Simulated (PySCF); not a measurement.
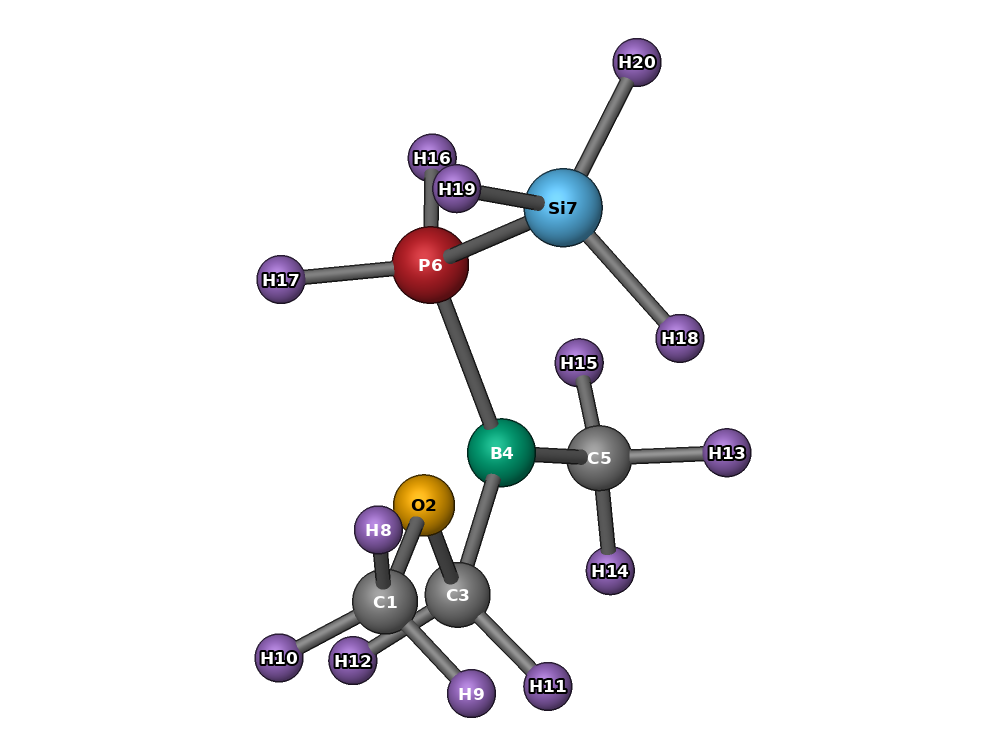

The questions are on isotropic NMR shieldings of the H atoms. State: charge +1, singlet. Geometry: a frame of a GFN2-xTB molecular-dynamics simulation, not a minimum. Method: GIAO PBE0/pcSseg-1 NMR shielding, non-relativistic, gas phase (PySCF 2.14.0).

List the isotropic NMR shieldings of the H atoms.

```
atom  σ (ppm)
  H8    28.23
  H9    28.64
 H10    28.96
 H11    27.18
 H12    27.70
 H13    29.40
 H14    27.83
 H15    29.55
 H16    28.77
 H17    28.62
 H18    26.80
 H19    26.83
 H20    26.14
```

Cost: the PBE0/pcSseg-1 NMR shielding run behind this (20 atoms in its input) took 98 s (wall time) on one thread (processor not recorded).
